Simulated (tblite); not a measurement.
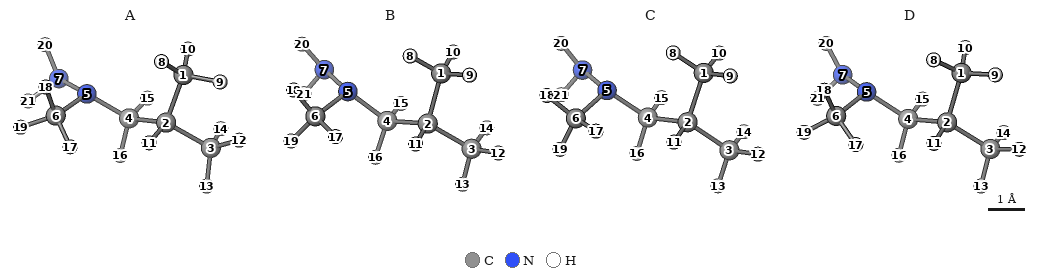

4 geometries from one relaxation of C$_{5}$H$_{14}$N$_{2}$, in shuffled order. Style: ball-and-stick. Shown from a free direction.

These are results of tblite 0.8.0, GFN2-xTB geometry optimisation, gas phase, not measurements. 

**Order the frames from highest to lowest energy.**

A, D, B, C. They are steps 0, 17, 42, 109, at +83.0 kJ/mol, +13.0 kJ/mol, +2.97 kJ/mol relative to the last. The atom that moves furthest after the best rigid fit is H19 (0.82 Å). Largest moves by element: H 0.82 Å, N 0.30 Å, C 0.11 Å. Some distances before and after: C1–H9 1.133 → 1.088 Å, C4–N5 1.412 → 1.455 Å, N7–H20 1.053 → 1.016 Å, N7–H21 1.062 → 1.027 Å. Among the angles between lasting bonds that change: N5–C6–H17 115.7° → 109.4°, C2–C3–H12 104.5° → 110.4°, C4–N5–N7 114.8° → 109.0°. Among other motions, groups turn about N5–C6 by about 45°, C1–C2 by about 30°, N5–N7 by about 20°. The energy falls by 83.0 kJ/mol in 109 geometry steps.
